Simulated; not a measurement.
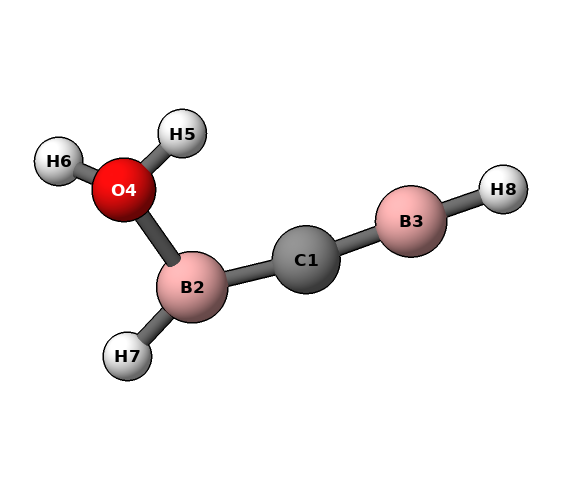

The questions are on Mulliken charges. The computed structure is the end point of a PBE0-D4/def2-TZVP optimisation. No frequency run is at hand to confirm it as a minimum. Properties computed with RKS PBE0-D4/def2-TZVP.

### Which atom carries the highest charge (most positive or least negative)?

H6 (0.36 e).

### And the lowest?

O4 (−0.35 e).

Give the Mulliken charges atom by atom.

| atom | value (e) |
| --- | --- |
| C1 | 0.03 |
| B2 | −0.14 |
| B3 | −0.34 |
| O4 | −0.35 |
| H5 | 0.35 |
| H6 | 0.36 |
| H7 | 0.03 |
| H8 | 0.06 |

Mulliken values depend strongly on the basis set and can even reverse the polarity of a bond.

Cost: the PBE0-D4/def2-TZVP run behind this (8 atoms in its input) took 18 s of wall time on 2 threads of Intel Xeon Platinum 8488C. The host was shared, so the time is rough. The program was a development build.
